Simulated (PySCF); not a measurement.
# Run report: C2H8Ge, geometry relaxation

- system: C2H8Ge
- method: PBE0-D3(BJ)/def2-SVPD geometry optimisation, gas phase (PySCF 2.14.0)

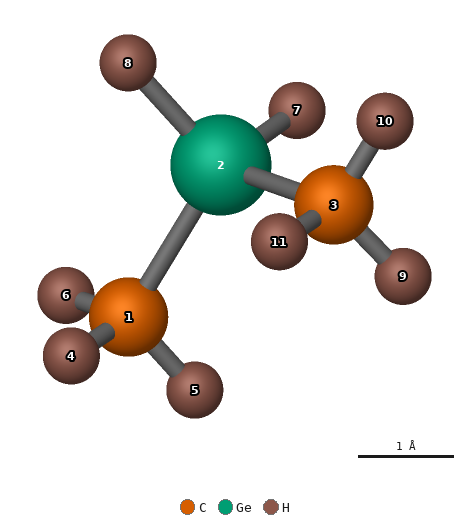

*The starting structure (ball-and-stick view, seen at a tilt; atoms are numbered from 1 in the order of the input). Sticks mark near contacts.*

Key numbers

```csv
quantity,value
outcome,converged
total energy,−2157.357643 hartree
dipole moment,0.69 D
point group,C2v
hardware,"1 CPU thread, shared host"
wall time,56 s
peak memory,0.63 GiB
```

Input file
```
{"job": {"xc": "PBE0", "basis": "def2-SVPD", "d3": "d3bj", "grid": 2, "kind": "geom"}, "charge": 0, "multiplicity": 1}
C      1.155472    -1.101388    -0.456266
Ge     0.003635    -0.070610     0.761696
C     -1.158354     1.166246    -0.234716
H      1.784744    -0.435730    -1.041670
H      0.552548    -1.686762    -1.145915
H      1.801309    -1.783211     0.089426
H     -0.835197    -1.007958     1.588532
H      0.849768     0.696835     1.742857
H     -1.795643     0.618111    -0.924059
H     -1.796348     1.737422     0.433459
H     -0.561935     1.867045    -0.813344
```

The first line tells a small driver script what to run in PySCF; the rest is the geometry in Å.

Launch command:
```bash
OMP_NUM_THREADS=1 python <driver script> task.json out
```

Output
```
step   0  E = -2157.35583768  max force = 0.016557
step   1  E = -2157.35755577  max force = 0.003745
step   2  E = -2157.35764197  max force = 0.000345
step   3  E = -2157.35764328  max force = 0.000115
optimisation converged
```

Trajectory as extended XYZ (Å, eV, eV/Å), 4 frames, from step=0 to step=3
```
11
Properties=species:S:1:pos:R:3:forces:R:3 step=0 energy=-58704.64248
C     1.1555   -1.1014   -0.4563   -0.3708   0.3383   0.3018
Ge    0.0036   -0.0706    0.7617    0.0009   0.0844  -0.8514
C    -1.1583    1.1663   -0.2347    0.3744  -0.3907   0.2302
H     1.7847   -0.4357   -1.0417    0.2340   0.2830  -0.2147
H     0.5525   -1.6868   -1.1459   -0.2586  -0.2179  -0.2581
H     1.8013   -1.7832    0.0894    0.2300  -0.2492   0.2769
H    -0.8352   -1.0080    1.5885   -0.4410  -0.4790   0.3007
H     0.8498    0.6968    1.7429    0.4377   0.4108   0.3720
H    -1.7956    0.6181   -0.9241   -0.2374  -0.2377  -0.2601
H    -1.7963    1.7374    0.4335   -0.2268   0.1949   0.3199
H    -0.5619    1.8671   -0.8133    0.2577   0.2629  -0.2172
11
Properties=species:S:1:pos:R:3:forces:R:3 step=1 energy=-58704.68923
C     1.1556   -1.0797   -0.4468    0.0553  -0.0525  -0.0325
Ge    0.0153   -0.0592    0.7669    0.0036  -0.0199   0.1926
C    -1.1278    1.1620   -0.2417   -0.0575   0.0569  -0.0179
H     1.7937   -0.4062   -1.0381   -0.0228  -0.0033   0.0232
H     0.5461   -1.6723   -1.1452    0.0011   0.0211   0.0242
H     1.8083   -1.7698    0.1073   -0.0264   0.0263  -0.0049
H    -0.8656   -1.0339    1.5987    0.1024   0.1163  -0.0984
H     0.8991    0.7500    1.7579   -0.1047  -0.0941  -0.1177
H    -1.7705    0.6052   -0.9396    0.0236  -0.0015   0.0227
H    -1.7761    1.7431    0.4302    0.0250  -0.0236  -0.0123
H    -0.5207    1.8687   -0.8266    0.0005  -0.0258   0.0210
11
Properties=species:S:1:pos:R:3:forces:R:3 step=2 energy=-58704.69158
C     1.1570   -1.0813   -0.4458    0.0156  -0.0147  -0.0171
Ge    0.0153   -0.0590    0.7655    0.0013  -0.0026   0.0125
C    -1.1291    1.1631   -0.2407   -0.0176   0.0177  -0.0123
H     1.7944   -0.4071   -1.0355   -0.0034   0.0016   0.0035
H     0.5467   -1.6730   -1.1429   -0.0017   0.0035   0.0031
H     1.8076   -1.7697    0.1108   -0.0053   0.0045   0.0059
H    -0.8596   -1.0260    1.5914   -0.0037  -0.0028  -0.0016
H     0.8924    0.7445    1.7492    0.0035   0.0041  -0.0015
H    -1.7707    0.6051   -0.9374    0.0040  -0.0023   0.0021
H    -1.7757    1.7426    0.4326    0.0049  -0.0051   0.0035
H    -0.5208    1.8686   -0.8244    0.0025  -0.0040   0.0021
11
Properties=species:S:1:pos:R:3:forces:R:3 step=3 energy=-58704.69162
C     1.1575   -1.0819   -0.4458    0.0042  -0.0042  -0.0059
Ge    0.0152   -0.0589    0.7651    0.0002  -0.0005   0.0020
C    -1.1296    1.1637   -0.2411   -0.0051   0.0051  -0.0042
H     1.7951   -0.4077   -1.0351   -0.0006   0.0009   0.0016
H     0.5471   -1.6737   -1.1427   -0.0009   0.0009   0.0011
H     1.8072   -1.7698    0.1123   -0.0019   0.0012   0.0034
H    -0.8602   -1.0259    1.5907   -0.0020  -0.0016  -0.0007
H     0.8926    0.7451    1.7484    0.0019   0.0023  -0.0009
H    -1.7711    0.6054   -0.9376    0.0012  -0.0012   0.0006
H    -1.7756    1.7425    0.4331    0.0017  -0.0018   0.0022
H    -0.5209    1.8689   -0.8245    0.0013  -0.0011   0.0007
```

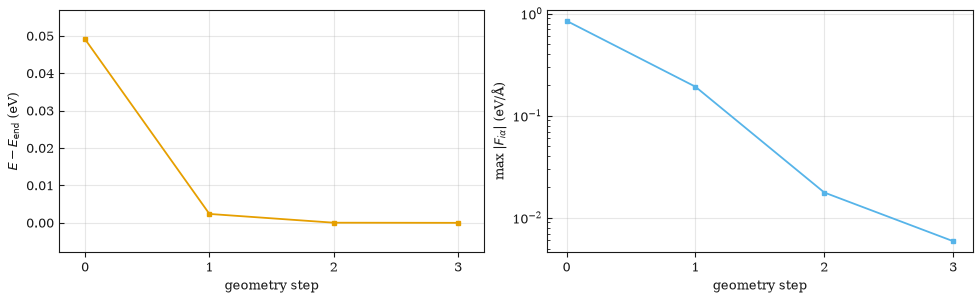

*Progress of the relaxation, step by step (steps are counted from 0).*

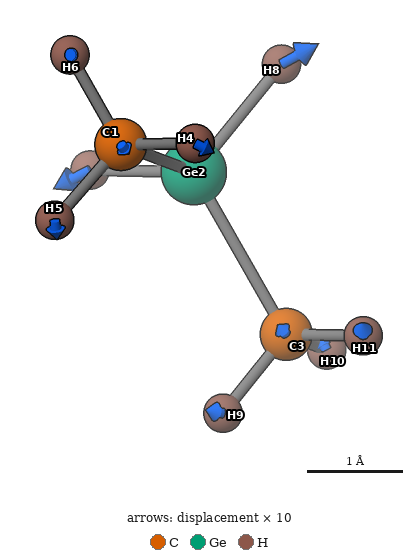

*The starting structure with the displacements as blue arrows, magnified 10 times (ball-and-stick view, seen at a tilt). The two geometries are laid on each other by the best rigid fit.*

The largest moves after the best rigid fit, 0.048 Å, are those of H7 and H8. By element the largest moves are H 0.048 Å, C 0.018 Å, Ge 0.001 Å. Among the contacts that change: Ge2–H7 1.505 → 1.544 Å, C1–Ge2 1.968 → 1.954 Å, C1–H4 1.087 → 1.099 Å. Among the angles that change: H7–Ge2–H8 105.8° → 107.9°. The energy falls by 0.049 eV in 3 geometry steps. Largest force component: 0.85 eV/Å at the start, 0.0059 eV/Å at the end. (Atoms are counted from 1 in the order of the input.)

Hardware: one thread of Arm Neoverse N1. The machine was shared with other jobs.
